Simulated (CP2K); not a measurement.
**C2H4F2N2 (SMILES FC1(F)NCN1): GFN1-xTB**

What is the energy difference between two shapes of C2H4F2N2 at GFN1-xTB? 

The calculation is run with CP2K 2026.2.

2 further runs of the same task are left out: 1 that didn't finish, 1 set aside as unsound or not needed.

## Step 1: The system as given

C2H4F2N2 has 10 atoms, charge 0, and is taken as a singlet. SMILES: `FC1(F)NCN1`. The coordinates come from a GFN2-xTB relaxation.

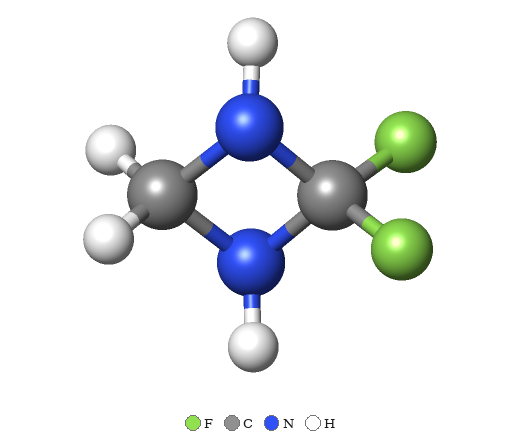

The structure, seen from a chosen angle (fluorine green, carbon grey, nitrogen blue, hydrogen white).

## Step 2: Energy and forces at GFN1-xTB

Input file molecule.xyz:

```xyz
10

F      0.675980    -1.933630     0.361590
C      0.622320    -0.685000    -0.180020
F      1.679670    -0.670030    -1.037510
N     -0.603750    -0.301680    -0.783410
C     -0.706440     0.779010     0.203440
N      0.565980     0.348180     0.791580
H     -1.336880    -0.990880    -0.857490
H     -1.532140     0.698180     0.917210
H     -0.705410     1.764960    -0.271940
H      1.340670     0.990900     0.856550
```

Input file job.inp:

```
&FORCE_EVAL
  METHOD QS
  &DFT
    CHARGE 0
    MULTIPLICITY 1
    &QS
      METHOD XTB
      EPS_DEFAULT 1.0E-10
      &XTB
        GFN_TYPE TBLITE
        &TBLITE
          METHOD GFN1
        &END TBLITE
        CHECK_ATOMIC_CHARGES F
      &END XTB
    &END QS
    &POISSON
      PERIODIC NONE
      POISSON_SOLVER ANALYTIC
    &END POISSON
    &SCF
      SCF_GUESS ATOMIC
      EPS_SCF 1.0E-07
      MAX_SCF 150
      ADDED_MOS 2
      &DIAGONALIZATION
        ALGORITHM STANDARD
      &END DIAGONALIZATION
      &MIXING
        METHOD DIRECT_P_MIXING
        ALPHA 0.4
      &END MIXING
      &SMEAR ON
        METHOD FERMI_DIRAC
        ELECTRONIC_TEMPERATURE [K] 300
      &END SMEAR
    &END SCF
    &PRINT
      &MOMENTS
        PERIODIC F
        REFERENCE COM
        MAX_MOMENT 1
      &END MOMENTS
      &MO ON
        ENERGIES T
        OCCUPATION_NUMBERS T
        NDIGITS 6
        &EACH
          QS_SCF 0
        &END EACH
        ADD_LAST NUMERIC
      &END MO
      &HIRSHFELD OFF
      &END HIRSHFELD
    &END PRINT
  &END DFT
  &SUBSYS
    &CELL
      ABC [angstrom] 11.2 11.7 10
      PERIODIC NONE
    &END CELL
    &TOPOLOGY
      COORD_FILE_NAME molecule.xyz
      COORD_FILE_FORMAT XYZ
      &CENTER_COORDINATES
      &END CENTER_COORDINATES
    &END TOPOLOGY
  &END SUBSYS
  &PRINT
    &FORCES ON
    &END FORCES
  &END PRINT
&END FORCE_EVAL

&GLOBAL
  PROJECT job
  RUN_TYPE ENERGY_FORCE
  PRINT_LEVEL MEDIUM
&END GLOBAL
```

Launch:

```bash
$ OMP_NUM_THREADS=1 cp2k.psmp -i job.inp -o job.out
```

Output:

```text
CP2K| version string:                                       CP2K version 2026.2
[...]
 GLOBAL| Method name                                                        CP2K
[...]
 GLOBAL| Run type                                                   ENERGY_FORCE
[...]
                             - Atoms:                                         10
[...]
                             - Spherical basis functions:                     32
[...]
 Number of electrons:                                                         36
[...]
  *** SCF run converged in    13 steps ***
[...]
  Fermi energy:                                                -0.17345936418017
[...]
 TB_DIPOLE| Moment [Debye]         -2.13954667       2.37044904       0.61480275
 TB_DIPOLE| Derivative [a.u.]       0.00000000       0.00000000       0.00000000
[...]
 ENERGY| Total FORCE_EVAL ( QS ) energy [hartree]            -23.056263890777728
 FORCES| Atomic forces [hartree/bohr]
 FORCES|   Atom     x               y               z               |f|
 FORCES|      1 -5.58467624E-03  5.14256715E-03 -9.70346072E-04   7.65350750E-03
 FORCES|      2  1.01915427E-02 -1.13988841E-02 -2.58664841E-03   1.55078320E-02
 FORCES|      3 -4.12998638E-03  5.64497974E-03  3.67257478E-03   7.90002464E-03
 FORCES|      4  4.58998266E-03  4.94550222E-03 -4.08382435E-03   7.88692300E-03
 FORCES|      5 -1.55503011E-03  1.80230758E-03  2.13206755E-04   2.38995573E-03
 FORCES|      6 -4.13450274E-03 -5.56449299E-03  4.00339857E-03   8.00530419E-03
 FORCES|      7 -1.79415466E-03 -3.47072451E-03  5.29543976E-03   6.58077517E-03
 FORCES|      8 -1.55852852E-03 -1.30720759E-03 -9.96494626E-04   2.26512790E-03
 FORCES|      9  1.73923479E-03  1.08165383E-03  9.95869941E-04   2.27742609E-03
 FORCES|     10  2.23611846E-03  3.12429867E-03 -5.54317635E-03   6.74449938E-03
 FORCES| Sum     1.18828558E-16  2.64545330E-17  3.17454396E-16
 FORCES| Total atomic force                                       3.39996121E-16
[...]
```

Run time: 0.88 s. Hardware: 1 thread of Intel Xeon 6975P-C (Granite Rapids), shared host; peak memory 0.19 GiB.

## Step 3: The distorted shape at the same level

Input file molecule.xyz:

```xyz
10

F      0.586259    -1.971291     0.385414
C      0.659486    -0.703758    -0.218512
F      1.659929    -0.658099    -1.076310
N     -0.615731    -0.285958    -0.839706
C     -0.646817     0.814314     0.210350
N      0.449762     0.307827     0.824838
H     -1.277191    -0.934304    -0.802991
H     -1.508928     0.690416     0.859640
H     -0.783478     1.768718    -0.285652
H      1.335205     1.045252     0.855556
```

Input file mol.inp:

```
&FORCE_EVAL
   METHOD Quickstep
   &DFT
      &QS
         METHOD XTB
         EPS_DEFAULT 1.0E-10
         &XTB
            GFN_TYPE TBLITE
            &TBLITE
               METHOD GFN1
            &END
            CHECK_ATOMIC_CHARGES F
         &END
      &END
      &POISSON
         PERIODIC NONE
         POISSON_SOLVER ANALYTIC
      &END
      # SCF settings
      &SCF
         SCF_GUESS ATOMIC
         EPS_SCF 1.0E-07
         MAX_SCF 150
         ADDED_MOS 2
         &DIAGONALIZATION
            ALGORITHM STANDARD
         &END
         &MIXING
            METHOD DIRECT_P_MIXING
            ALPHA 0.4
         &END
         &SMEAR ON
            METHOD FERMI_DIRAC
            ELECTRONIC_TEMPERATURE [K] 300
         &END
      &END
      # extra output
      &PRINT
         &MOMENTS
            PERIODIC F
            REFERENCE COM
            MAX_MOMENT 1
         &END
         &MO ON
            ENERGIES T
            OCCUPATION_NUMBERS T
            NDIGITS 6
            &EACH
               QS_SCF 0
            &END
            ADD_LAST NUMERIC
         &END
         &HIRSHFELD OFF
         &END
      &END
   &END
   # atoms, cell and kinds
   &SUBSYS
      # vacuum box
      &CELL
         ABC 11.2 11.7 9.9
         PERIODIC NONE
      &END
      &TOPOLOGY
         COORD_FILE_NAME molecule.xyz
         COORD_FILE_FORMAT XYZ
         &CENTER_COORDINATES
         &END
      &END
   &END
   # extra output
   &PRINT
      &FORCES ON
      &END
   &END
&END

&GLOBAL
   PROJECT mol
   RUN_TYPE ENERGY_FORCE
   PRINT_LEVEL MEDIUM
&END
```

Launch:

```bash
$ OMP_NUM_THREADS=1 cp2k.psmp -i mol.inp -o mol.out
```

Output:

```text
CP2K| version string:                                       CP2K version 2026.2
[...]
 GLOBAL| Method name                                                        CP2K
[...]
 GLOBAL| Run type                                                   ENERGY_FORCE
[...]
                             - Atoms:                                         10
[...]
                             - Spherical basis functions:                     32
[...]
 Number of electrons:                                                         36
[...]
  *** SCF run converged in    13 steps ***
[...]
  Fermi energy:                                                -0.17199884012297
[...]
 TB_DIPOLE| Moment [Debye]         -1.34336742       2.42605653       0.49104943
 TB_DIPOLE| Derivative [a.u.]       0.00000000       0.00000000       0.00000000
[...]
 ENERGY| Total FORCE_EVAL ( QS ) energy [hartree]            -23.018554489608114
 FORCES| Atomic forces [hartree/bohr]
 FORCES|   Atom     x               y               z               |f|
 FORCES|      1  8.05271255E-03  2.54522827E-02 -2.09921244E-02   3.39607739E-02
 FORCES|      2 -4.99014566E-02 -6.78952512E-03  2.08000919E-02   5.44875843E-02
 FORCES|      3  7.08436584E-03 -1.50849254E-03  9.59437851E-03   1.20214761E-02
 FORCES|      4  9.04604253E-02  7.50104072E-02  9.14098655E-03   1.17869451E-01
 FORCES|      5 -8.75398770E-02 -1.38062871E-02 -4.61519046E-02   9.99191769E-02
 FORCES|      6  1.46998823E-01  2.23059996E-02  1.60446385E-02   1.49544782E-01
 FORCES|      7 -7.10932676E-02 -6.80145756E-02  7.87963388E-03   9.87032108E-02
 FORCES|      8 -1.33669265E-02  5.02866452E-04  3.93738072E-03   1.39438362E-02
 FORCES|      9  1.77122547E-02  1.03628845E-02  2.47937652E-05   2.05210613E-02
 FORCES|     10 -4.84070535E-02 -4.35155601E-02 -2.77874775E-04   6.50916586E-02
 FORCES| Sum     5.55111512E-17 -3.33066907E-16  5.93600689E-17
 FORCES| Total atomic force                                       3.42839132E-16
[...]
```

Run time: 0.84 s. Hardware: 1 thread of Intel Xeon 6975P-C (Granite Rapids), shared host; peak memory 0.19 GiB.

## Step 4: Results

Level: GFN1-xTB.

| quantity | value |
| --- | --- |
| first shape: total energy | -23.05626 Eh |
| first shape: dipole moment (from atomic charges alone) | 3.25 D |
| first shape: HOMO energy | -11.73 eV |
| first shape: LUMO energy | -3.84 eV |
| first shape: HOMO–LUMO gap | 7.89 eV |
| first shape: largest force on an atom | 0.797 eV/Å |
| distorted shape: total energy | -23.01855 Eh |
| distorted shape: dipole moment (from atomic charges alone) | 2.82 D |
| distorted shape: HOMO energy | -11.65 eV |
| distorted shape: LUMO energy | -3.80 eV |
| distorted shape: HOMO–LUMO gap | 7.85 eV |
| distorted shape: largest force on an atom | 7.690 eV/Å |
| energy change with the atoms displaced | 1.026 eV |

**Reading.** With the atoms displaced the energy rises by 1.03 eV (24 kcal/mol). The first shape isn't relaxed at this level, so the change isn't measured from a minimum. The largest force (first shape) is 0.80 eV/Å: the shape isn't a stationary point for this species at this level. The dipole (first shape) comes from point charges on the atoms alone, without atomic dipoles, so it is partial. The dipole (distorted shape) comes from point charges on the atoms alone, without atomic dipoles, so it is partial.
